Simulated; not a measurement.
# Structure: Honeycomb GeSe 3 layers

Honeycomb GeSe 3 layers; a = 3.663 Å in the plane. Cell and atoms were relaxed with PBE with D3(BJ) dispersion.

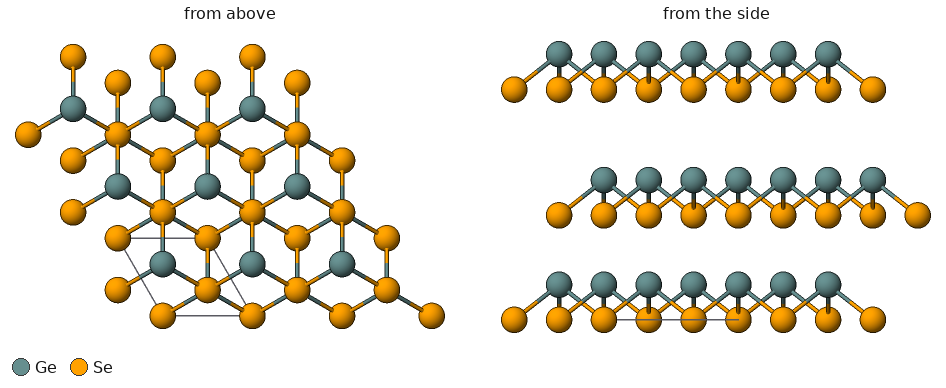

Three layers lie on one another. The gap between them, from the highest nuclei of one to the lowest of the next, measures 2.83 or 3.70 Å, and no bonds cross it. The closest atoms on its two sides are 3.54 Å apart. Each Ge has three Se neighbours, 2.55–2.56 Å away.

The run (cell relaxation, PBE-D3(BJ), GeSe, 6 atoms, k-mesh 12×12×1, cutoff 420 eV) took 2.9 min on 4 threads of Arm Neoverse V1, shared host.
